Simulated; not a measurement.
```sh
dft run in.yaml --threads 2 --pin off --events-out ev --progress --plain --max-ram 4352MiB
```

```yaml
crystal:
  periodic: [false, false, false]
  atoms:
    - {symbol: C, position_ang: [-0.752803, 0.795086, 0.011806]}
    - {symbol: Si, position_ang: [0.662533, -0.273318, -0.349048]}
    - {symbol: O, position_ang: [1.011199, -1.606369, 0.411471]}
    - {symbol: H, position_ang: [-0.381730, 1.799719, 0.252276]}
    - {symbol: H, position_ang: [-1.371784, 0.425532, 0.830638]}
    - {symbol: H, position_ang: [-1.360695, 0.892824, -0.896852]}
    - {symbol: H, position_ang: [1.646376, -0.005151, -1.403715]}
    - {symbol: H, position_ang: [0.546905, -2.028322, 1.143421]}
basis:
  gaussian: {orbitals: def2-TZVPP}
total_charge: 1
hamiltonian: {xc: pbe0, dispersion: d4}
output: {orbitals: {seedname: orbitals}}
```

Work out the structure from the coordinates.

Formula CH₅OSi⁺. The point group is Cs. Coordination: 1 C tetrahedral; 1 Si trigonal planar; 1 O bent.

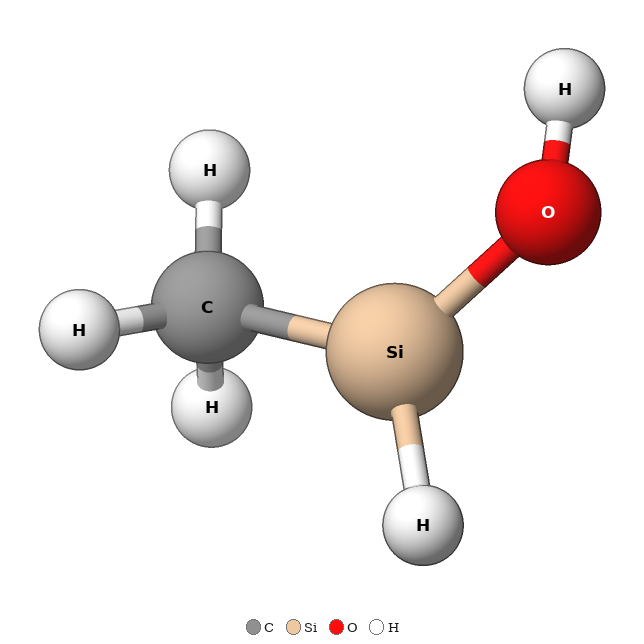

Time and hardware: the PBE0-D4/def2-TZVPP run behind this (8 atoms in its input) needed 2.1 s (wall time) on 2 threads of Arm Neoverse V2. The host was shared, and the program was a development build.
